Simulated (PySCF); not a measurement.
# Geometry relaxation of S$_{2}$F$_{2}$

The run: geometry relaxation of S$_{2}$F$_{2}$ (Thio-thionyl fluoride). Method and program: HF/6-31G*, RHF (PySCF 2.14.0).

The geometry comes from this level: GFN2-xTB symmetrised.

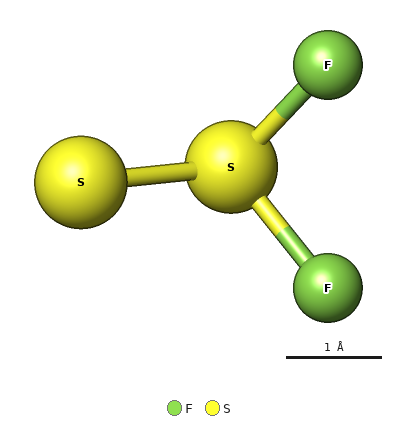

Figure 1. The input geometry (ball-and-stick view, seen at a tilt).

## Results in brief

- outcome: converged
- total energy: −993.808224 hartree
- basis functions: 64
- HOMO: −10.60 eV
- LUMO: 1.78 eV
- zero-point energy: 0.008260 hartree
- dipole moment: 1.90 D
- wavenumbers, lowest and highest: 297 and 897 cm⁻¹
- hardware: 1 thread of Arm Neoverse V1, 24 GiB of memory available, shared host
- wall time: 60 s
- peak memory: 0.15 GiB

## The input (calc.py)
```python
from pyscf import gto, scf, symm
from pyscf.hessian import thermo
from pyscf.geomopt.geometric_solver import kernel as optimise

mol = gto.M(
    atom='''
F      1.714722     0.383486     2.566940
S     -0.706879    -0.401537     0.664855
F      0.895375    -2.961632    -0.321809
S     -0.839594     1.929082    -1.995086
''',
    max_memory=1860,
    unit='bohr',
    verbose=3,
    basis='6-31g*',
)

mf = scf.RHF(mol)
mf.conv_tol = 1e-10
converged, mol_eq = optimise(mf, maxsteps=80)
print('converged:', converged)
print(mol_eq.tostring())

mf.reset(mol_eq)
mol = mol_eq
mf.kernel()
e_final = mf.e_tot
print('E = %.10f Eh' % e_final)
hess = mf.Hessian().kernel()
modes = thermo.harmonic_analysis(mol, hess)
thermo.dump_normal_mode(mol, modes)
symm.geom.TOLERANCE = 1e-3  # for the symmetry number
th = thermo.thermo(mf, modes['freq_au'], 298.15, 101325)
thermo.dump_thermo(mol, th)
```

Run as:
```bash
OMP_NUM_THREADS=1 python calc.py
```

## What the program printed
```
#|     Arguments passed to driver run_optimizer():      |#
customengine              <pyscf.geomopt.geometric_solver.PySCFEngine object>
maxiter                   80
----------------------------------------------------------
Custom engine selected.
Bonds will be generated from interatomic distances less than 1.20 times sum of covalent radii
12 internal coordinates being used (instead of 12 Cartesians)
Internal coordinate system (atoms numbered from 1):
Distance 1-2
Distance 2-3
Distance 2-4
Angle 1-2-3
Angle 1-2-4
Angle 3-2-4
Translation-X 1-4
Translation-Y 1-4
Translation-Z 1-4
Rotation-A 1-4
Rotation-B 1-4
Rotation-C 1-4
<class 'geometric.internal.Distance'> : 3
<class 'geometric.internal.Angle'> : 3
<class 'geometric.internal.TranslationX'> : 1
<class 'geometric.internal.TranslationY'> : 1
<class 'geometric.internal.TranslationZ'> : 1
<class 'geometric.internal.RotationA'> : 1
<class 'geometric.internal.RotationB'> : 1
<class 'geometric.internal.RotationC'> : 1
> ===== Optimization Info: ====
> Job type: Energy minimization
> Maximum number of optimization cycles: 80
> Initial / maximum trust radius (Angstrom): 0.100 / 0.300
> Convergence Criteria:
> Will converge when all 5 criteria are reached:
>  |Delta-E| < 1.00e-06
>  RMS-Grad  < 3.00e-04
>  Max-Grad  < 4.50e-04
>  RMS-Disp  < 1.20e-03
>  Max-Disp  < 1.80e-03
> === End Optimization Info ===

Geometry optimization cycle 1
Cartesian coordinates (Angstrom)
 Atom        New coordinates             dX        dY        dZ
   F   0.907392   0.202932   1.358366    0.000000  0.000000  0.000000
   S  -0.374064  -0.212484   0.351826    0.000000  0.000000  0.000000
   F   0.473812  -1.567228  -0.170294    0.000000  0.000000  0.000000
   S  -0.444294   1.020826  -1.055754    0.000000  0.000000  0.000000
converged SCF energy = -993.796920400792
--------------- RHF_Scanner gradients ---------------
         x                y                z
0 F     0.0406745895     0.0120312613     0.0326813408
1 S    -0.0658121358     0.0242185538    -0.0095395662
2 F     0.0270057615    -0.0435203780    -0.0152869949
3 S    -0.0018682152     0.0072705629    -0.0078547797
----------------------------------------------
cycle 1: E = -993.796920401  dE = -993.797  norm(grad) = 0.104169
Step    0 : Gradient = 5.208e-02/7.077e-02 (rms/max) Energy = -993.7969204008
Hessian Eigenvalues: 5.00000e-02 5.00000e-02 5.00000e-02 ... 3.81975e-01 3.82359e-01 5.44742e-01

Geometry optimization cycle 2
Cartesian coordinates (Angstrom)
 Atom        New coordinates             dX        dY        dZ
   F   0.878664   0.184898   1.309136   -0.028728 -0.018034 -0.049230
   S  -0.354937  -0.228348   0.365013    0.019127 -0.015863  0.013187
   F   0.463435  -1.510318  -0.155040   -0.010377  0.056910  0.015254
   S  -0.424317   0.997814  -1.034964    0.019977 -0.023012  0.020790
converged SCF energy = -993.807094101199
--------------- RHF_Scanner gradients ---------------
         x                y                z
0 F     0.0143273469     0.0023119005     0.0074066859
1 S    -0.0270617916     0.0127540749    -0.0071449134
2 F     0.0109903166    -0.0111823714    -0.0042642523
3 S     0.0017441282    -0.0038836040     0.0040024798
----------------------------------------------
cycle 2: E = -993.807094101  dE = -0.0101737  norm(grad) = 0.0388548
Step    1 : Displace = 4.823e-02/5.983e-02 (rms/max) Trust = 1.000e-01 (=) Grad = 1.943e-02/3.076e-02 (rms/max) E (change) = -993.8070941012 (-1.017e-02) Quality = 1.329
Hessian Eigenvalues: 5.00000e-02 5.00000e-02 5.00000e-02 ... 3.20367e-01 3.82168e-01 5.65823e-01

Geometry optimization cycle 3
Cartesian coordinates (Angstrom)
 Atom        New coordinates             dX        dY        dZ
   F   0.861340   0.192793   1.314021   -0.017325  0.007896  0.004885
   S  -0.310191  -0.236754   0.362133    0.044746 -0.008406 -0.002880
   F   0.444004  -1.511200  -0.157703   -0.019431 -0.000883 -0.002662
   S  -0.432307   0.999207  -1.034307   -0.007990  0.001393  0.000657
converged SCF energy = -993.807694094014
--------------- RHF_Scanner gradients ---------------
         x                y                z
0 F    -0.0083001656    -0.0007262390    -0.0010894840
1 S     0.0184402812     0.0015041983    -0.0069266023
2 F    -0.0072787465     0.0033438976     0.0024351601
3 S    -0.0028613690    -0.0041218569     0.0055809261
----------------------------------------------
cycle 3: E = -993.807694094  dE = -0.000599993  norm(grad) = 0.0242344
Step    2 : Displace = 2.701e-02/4.553e-02 (rms/max) Trust = 1.414e-01 (+) Grad = 1.212e-02/1.976e-02 (rms/max) E (change) = -993.8076940940 (-6.000e-04) Quality = 0.378
Hessian Eigenvalues: 5.00000e-02 5.00000e-02 5.00000e-02 ... 3.82168e-01 4.16966e-01 5.73363e-01

Geometry optimization cycle 4
Cartesian coordinates (Angstrom)
 Atom        New coordinates             dX        dY        dZ
   F   0.866800   0.186682   1.302391    0.005461 -0.006111 -0.011630
   S  -0.334568  -0.238600   0.371148   -0.024377 -0.001846  0.009015
   F   0.453481  -1.500895  -0.155145    0.009477  0.010306  0.002558
   S  -0.422868   0.996858  -1.034250    0.009439 -0.002349  0.000057
converged SCF energy = -993.808189585705
--------------- RHF_Scanner gradients ---------------
         x                y                z
0 F    -0.0004922307    -0.0006523007    -0.0017609944
1 S    -0.0006514856     0.0007103131    -0.0006312454
2 F     0.0001330087     0.0018828165     0.0004313134
3 S     0.0010107077    -0.0019408289     0.0019609264
----------------------------------------------
cycle 4: E = -993.808189586  dE = -0.000495492  norm(grad) = 0.00418075
Step    3 : Displace = 1.716e-02/2.602e-02 (rms/max) Trust = 1.414e-01 (=) Grad = 2.090e-03/2.938e-03 (rms/max) E (change) = -993.8081895857 (-4.955e-04) Quality = 0.874
Hessian Eigenvalues: 5.00000e-02 5.00000e-02 5.00000e-02 ... 3.82168e-01 5.03354e-01 5.59535e-01

Geometry optimization cycle 5
Cartesian coordinates (Angstrom)
 Atom        New coordinates             dX        dY        dZ
   F   0.867999   0.188535   1.308224    0.001199  0.001853  0.005833
   S  -0.331331  -0.237567   0.369031    0.003237  0.001032 -0.002117
   F   0.452724  -1.506984  -0.156186   -0.000757 -0.006089 -0.001041
   S  -0.426546   1.000062  -1.036925   -0.003678  0.003204 -0.002675
converged SCF energy = -993.808217035085
--------------- RHF_Scanner gradients ---------------
         x                y                z
0 F     0.0008362838     0.0003227241     0.0008706418
1 S    -0.0012010751     0.0013455862    -0.0012222154
2 F     0.0004869140    -0.0010903238    -0.0003519324
3 S    -0.0001221226    -0.0005779864     0.0007035061
----------------------------------------------
cycle 5: E = -993.808217035  dE = -2.74494e-05  norm(grad) = 0.00294995
Step    4 : Displace = 5.581e-03/6.255e-03 (rms/max) Trust = 2.000e-01 (+) Grad = 1.475e-03/2.179e-03 (rms/max) E (change) = -993.8082170351 (-2.745e-05) Quality = 0.739
Hessian Eigenvalues: 5.00000e-02 5.00000e-02 5.00000e-02 ... 3.82167e-01 4.66938e-01 5.76509e-01

Geometry optimization cycle 6
Cartesian coordinates (Angstrom)
 Atom        New coordinates             dX        dY        dZ
   F   0.867380   0.188043   1.307085   -0.000619 -0.000492 -0.001139
   S  -0.330943  -0.238371   0.369854    0.000388 -0.000804  0.000822
   F   0.452549  -1.505680  -0.155768   -0.000175  0.001304  0.000418
   S  -0.426141   1.000053  -1.037026    0.000405 -0.000009 -0.000101
converged SCF energy = -993.808223292217
--------------- RHF_Scanner gradients ---------------
         x                y                z
0 F    -0.0000172373    -0.0000237765     0.0000351296
1 S     0.0000664350     0.0003176246    -0.0003863934
2 F    -0.0000178109    -0.0000264381     0.0000328030
3 S    -0.0000313869    -0.0002674099     0.0003184609
----------------------------------------------
cycle 6: E = -993.808223292  dE = -6.25713e-06  norm(grad) = 0.000657798
Step    5 : Displace = 1.170e-03/1.387e-03 (rms/max) Trust = 2.000e-01 (=) Grad = 3.289e-04/5.046e-04 (rms/max) E (change) = -993.8082232922 (-6.257e-06) Quality = 1.106
Hessian Eigenvalues: 5.00000e-02 5.00000e-02 5.00000e-02 ... 3.82167e-01 4.76300e-01 5.54892e-01

Geometry optimization cycle 7
Cartesian coordinates (Angstrom)
 Atom        New coordinates             dX        dY        dZ
   F   0.867364   0.188145   1.307002   -0.000017  0.000102 -0.000083
   S  -0.331030  -0.238635   0.370184   -0.000088 -0.000264  0.000330
   F   0.452526  -1.505607  -0.155876   -0.000024  0.000073 -0.000108
   S  -0.426013   1.000143  -1.037165    0.000128  0.000089 -0.000139
converged SCF energy = -993.80822361761
--------------- RHF_Scanner gradients ---------------
         x                y                z
0 F    -0.0000236933    -0.0000023253    -0.0000173893
1 S     0.0000332317     0.0000419662    -0.0000578171
2 F    -0.0000173318     0.0000231795     0.0000046891
3 S     0.0000077935    -0.0000628204     0.0000705174
----------------------------------------------
cycle 7: E = -993.808223618  dE = -3.25393e-07  norm(grad) = 0.000130065
```

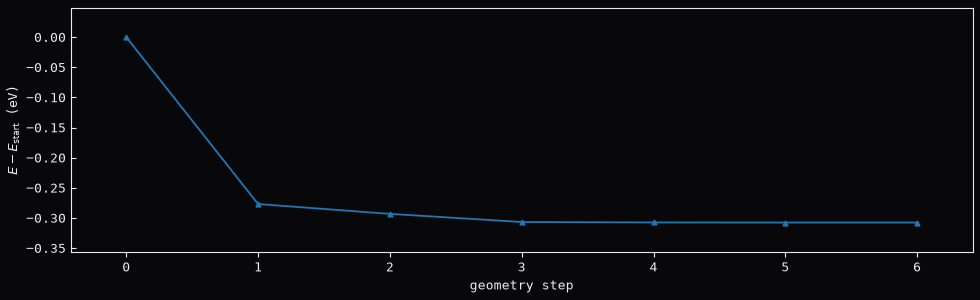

Figure 2. Progress of the relaxation, step by step (steps are counted from 0).

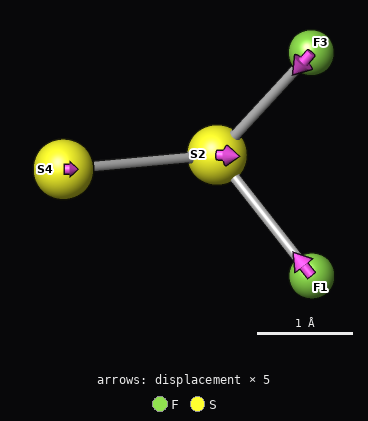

Figure 3. The starting structure with the displacements as pink arrows, magnified 5 times (ball-and-stick view, seen at a tilt). The two geometries are laid on each other by the best rigid fit. The largest moves after the best rigid fit, 0.067 Å, are those of F1 and F3. By element the largest moves are F 0.067 Å, S 0.054 Å. Distances before and after: F1–S2 1.682 → 1.580 Å, S2–S4 1.873 → 1.877 Å. Among the angles that change: F1–S2–F3 90.0° → 92.2°. The energy falls by 0.308 eV in 6 geometry steps. The largest force component goes from 3.4 to 0.0036 eV/Å. (Atoms are counted from 1 in the order of the input.)

```
Step    6 : Displace = 2.575e-04/4.333e-04 (rms/max) Trust = 2.828e-01 (+) Grad = 6.503e-05/9.476e-05 (rms/max) E (change) = -993.8082236176 (-3.254e-07) Quality = 1.149
Hessian Eigenvalues: 5.00000e-02 5.00000e-02 5.00000e-02 ... 3.82167e-01 4.76300e-01 5.54892e-01
Converged! =D

converged: True
F           0.86736375        0.18814525        1.30700155
S          -0.33103048       -0.23863495        0.37018408
F           0.45252568       -1.50560702       -0.15587618
S          -0.42601336        1.00014262       -1.03716521
converged SCF energy = -993.808223617617
E = -993.8082236176 Eh
Mode                                 0                   1                   2
Irrep
Freq [cm^-1]                      297.3543            369.3871            457.8475
Reduced mass [au]                  22.5153             22.3580             22.1342
Force const [Dyne/A]                1.1729              1.7974              2.7337
Char temp [K]                     427.8267            531.4659            658.7406
Normal mode                   x     y     z       x     y     z       x     y     z
       0   F                -0.02  0.07 -0.10   -0.02  0.12 -0.03   -0.02  0.07  0.11
       1   S                -0.01 -0.05 -0.04   -0.02 -0.03  0.04    0.09 -0.01 -0.02
       2   F                 0.02 -0.10  0.08   -0.05  0.02 -0.12   -0.07 -0.11 -0.04
       3   S                 0.02  0.06  0.06    0.06 -0.05  0.05   -0.04  0.03 -0.02
Mode                                 3                   4                   5
Irrep
Freq [cm^-1]                      731.0610            873.3847            896.5435
Reduced mass [au]                  31.7464             22.7175             22.6109
Force const [Dyne/A]                9.9966             10.2099             10.7081
Char temp [K]                    1051.8340           1256.6061           1289.9265
Normal mode                   x     y     z       x     y     z       x     y     z
       0   F                 0.02  0.01 -0.00    0.10  0.04  0.07   -0.10 -0.03 -0.07
       1   S                -0.02 -0.08  0.10   -0.02 -0.08 -0.07    0.10 -0.04  0.01
       2   F                 0.02 -0.00 -0.01   -0.06  0.10  0.05   -0.07  0.10  0.04
       3   S                 0.00  0.08 -0.09    0.00  0.00  0.00   -0.00 -0.00  0.00
temperature 298.1500 [K]
pressure 101325.00 [Pa]
Rotational constants [GHz] 8.36377 3.95697 3.04955
Symmetry number 1
Zero-point energy (ZPE) 0.00826 [Eh]   21685.773 [J/mol]
                           tot       elec      trans        rot        vib
Entropy [J/mol/K]       289.548      0.000    166.441    106.979     16.128
Cv [J/mol/K]             51.597      0.000     12.472     12.472     26.654
Cp [J/mol/K]             59.912      0.000     20.786     12.472     26.654
Internal energy [J/mol]                      3718.434   3718.434  24931.442
Internal energy [Eh]   -993.79590  -993.80822
Enthalpy [J/mol]                             6197.391   3718.434  24931.442
Enthalpy [Eh]          -993.79495
Gibbs free energy [J/mol]                  -43427.090 -28177.394  20122.990
Gibbs free energy [Eh] -993.82783
```

## Trajectory as extended XYZ (Å, eV, eV/Å), 7 frames, from step=0 to step=6
```
4
Properties=species:S:1:pos:R:3:forces:R:3 step=0 energy=-27042.59185
F     0.9074    0.2029    1.3584   -2.0916  -0.6187  -1.6805
S    -0.3741   -0.2125    0.3518    3.3842  -1.2454   0.4905
F     0.4738   -1.5672   -0.1703   -1.3887   2.2379   0.7861
S    -0.4443    1.0208   -1.0558    0.0961  -0.3739   0.4039
4
Properties=species:S:1:pos:R:3:forces:R:3 step=1 energy=-27042.86869
F     0.8787    0.1849    1.3091   -0.7367  -0.1189  -0.3809
S    -0.3549   -0.2283    0.3650    1.3916  -0.6558   0.3674
F     0.4634   -1.5103   -0.1550   -0.5651   0.5750   0.2193
S    -0.4243    0.9978   -1.0350   -0.0897   0.1997  -0.2058
4
Properties=species:S:1:pos:R:3:forces:R:3 step=2 energy=-27042.88502
F     0.8613    0.1928    1.3140    0.4268   0.0373   0.0560
S    -0.3102   -0.2368    0.3621   -0.9482  -0.0773   0.3562
F     0.4440   -1.5112   -0.1577    0.3743  -0.1719  -0.1252
S    -0.4323    0.9992   -1.0343    0.1471   0.2120  -0.2870
4
Properties=species:S:1:pos:R:3:forces:R:3 step=3 energy=-27042.89850
F     0.8668    0.1867    1.3024    0.0253   0.0335   0.0906
S    -0.3346   -0.2386    0.3711    0.0335  -0.0365   0.0325
F     0.4535   -1.5009   -0.1551   -0.0068  -0.0968  -0.0222
S    -0.4229    0.9969   -1.0342   -0.0520   0.0998  -0.1008
4
Properties=species:S:1:pos:R:3:forces:R:3 step=4 energy=-27042.89925
F     0.8680    0.1885    1.3082   -0.0430  -0.0166  -0.0448
S    -0.3313   -0.2376    0.3690    0.0618  -0.0692   0.0628
F     0.4527   -1.5070   -0.1562   -0.0250   0.0561   0.0181
S    -0.4265    1.0001   -1.0369    0.0063   0.0297  -0.0362
4
Properties=species:S:1:pos:R:3:forces:R:3 step=5 energy=-27042.89942
F     0.8674    0.1880    1.3071    0.0009   0.0012  -0.0018
S    -0.3309   -0.2384    0.3699   -0.0034  -0.0163   0.0199
F     0.4525   -1.5057   -0.1558    0.0009   0.0014  -0.0017
S    -0.4261    1.0001   -1.0370    0.0016   0.0138  -0.0164
4
Properties=species:S:1:pos:R:3:forces:R:3 step=6 energy=-27042.89943
F     0.8674    0.1881    1.3070    0.0012   0.0001   0.0009
S    -0.3310   -0.2386    0.3702   -0.0017  -0.0022   0.0030
F     0.4525   -1.5056   -0.1559    0.0009  -0.0012  -0.0002
S    -0.4260    1.0001   -1.0372   -0.0004   0.0032  -0.0036
```

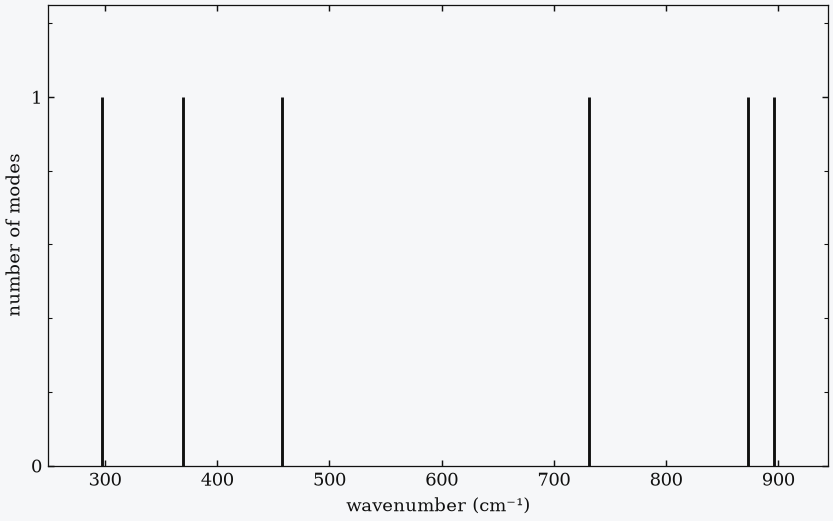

Figure 4. Harmonic vibrational wavenumbers from the force constants; neighbouring modes closer than 3 cm⁻¹ are counted in one stick. 6 modes from 297 to 897 cm⁻¹, none imaginary.

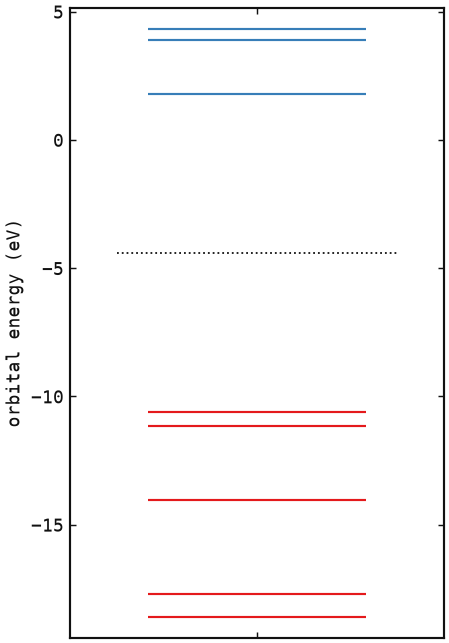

Figure 5. Orbital energies near the frontier; the dotted line parts filled from empty levels, and levels within 0.02 eV of each other stand side by side. Highest filled −10.60 eV, lowest empty 1.78 eV, 12.38 eV apart.
